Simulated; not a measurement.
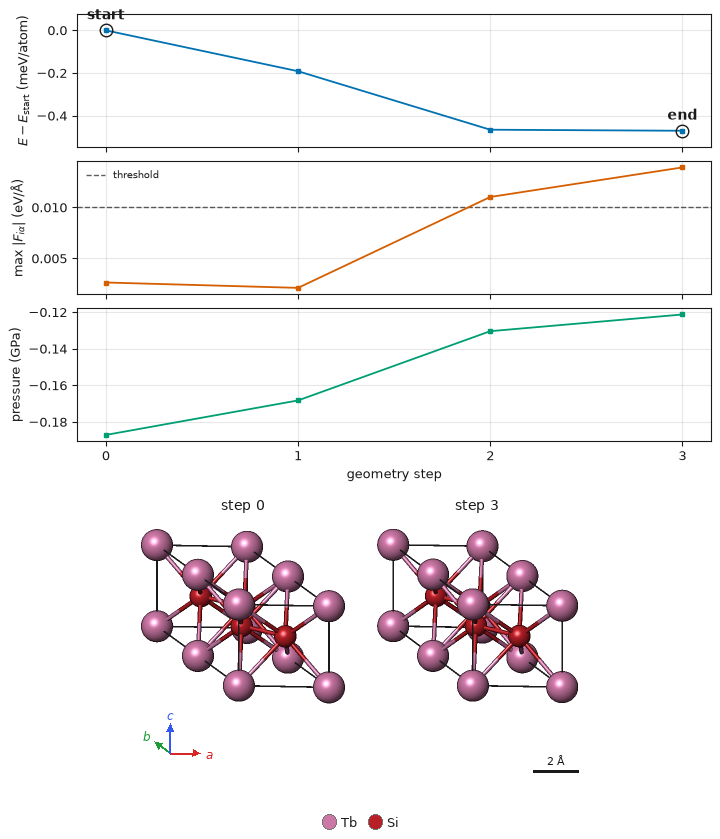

First and last geometry of a relaxation of solid TbSi$_{2}$ (built on the AlB2 type), with the history of the run. The picture is a ball-and-stick view of the cell of the calculation, seen from a free direction.

Computed with an electronic-structure code, DFT PBE, scalar-relativistic, plane waves, PAW.

The input:
```yaml
crystal:
  lattice:
    - [4.0734455062, -1.0e-10, 0.0]
    - [-4.0734455061, 7.0554145787, 0.0]
    - [0.0, 0.0, 3.943850046]
  atoms:
    - { symbol: Tb, position: [1.0, 1.0, 0.0], spin: 6.42 }
    - { symbol: Si, position: [0.3333333333, 0.3333333333, 0.5] }
    - { symbol: Si, position: [0.6666666667, 0.1666666667, 0.5] }
    - { symbol: Tb, position: [1.0, 0.5, 0.0], spin: -6.42 }
    - { symbol: Si, position: [0.3333333333, 0.8333333333, 0.5] }
    - { symbol: Si, position: [0.6666666667, 0.6666666667, 0.5] }
basis:
  ecutwfc: 420
  ecutrho_ratio: 4
kpoints:
  mp_grid: { grid: [10, 5, 8] }
hamiltonian:
  xc: pbe
scf:
  occupations: { method: gaussian, width: 0.05 }
  lower_state_search: "off"
output:
  forces: true
  stress: true
  eigenvalues: true
  populations: true
magnetization:
  spin_polarized: true
relax:
  f_tol: 0.01
  max_steps: 40
  cell: { stress_tol: 0.1, fix: [volume] }
checkpoint:
  read: start.run
  write: ck
  compress: false
  write_wavefunctions: false
  write_every: 100000
```

Launched with:
```bash
dft run input.yaml --threads 2 --pin off --max-ram 2662MiB --backend cpu --events-out ev --progress --plain --runs-dir out
```

### Did the run converge, and what did it change?

The run was cut off at its time limit before the relaxation converged, so the last structure is only a point on the way. After 3 geometry steps the energy has fallen by 0.5 meV per atom. The largest force component goes from 0.0026 to 0.014 eV/Å. Pressure: −0.19 GPa at the start and −0.12 GPa at the end. The largest moves relative to the cell, 0.009 Å, are those of Si2, Si3, Si5 and Si6. Si6 goes along [1 −1 0]. Tb stays in place. The drawn cell changes at constant volume: a 4.073 → 4.035 Å (−1.0 %), b 8.147 → 8.115 Å (−0.4 %), c 3.944 → 3.952 Å (+0.2 %), γ 120.0° → 118.8°. Some distances before and after: Si2–Tb4 3.069 → 3.042 Å, Si3–Tb4 3.069 → 3.090 Å, Si2–Si3 2.352 → 2.340 Å, Si2–Tb4 (another image) 3.069 → 3.078 Å. Within 0.06 Å the space group is P6/mmm at the start and Cmmm at the end; at a tighter tolerance small leftover displacements or strains of the cell lower it. The run took 4.8 min on 2 threads of Arm Neoverse V1, with other jobs on the host, peak memory 1.1 GiB.

```csv
step,"E − E(0), meV/atom","largest force component, eV/Å","pressure, GPa"
0,0.00,0.0026,-0.19
1,-0.19,0.0021,-0.17
2,-0.47,0.0110,-0.13
3,-0.47,0.0139,-0.12
```

Limits of the set-up: 4f states are treated without a Hubbard U.
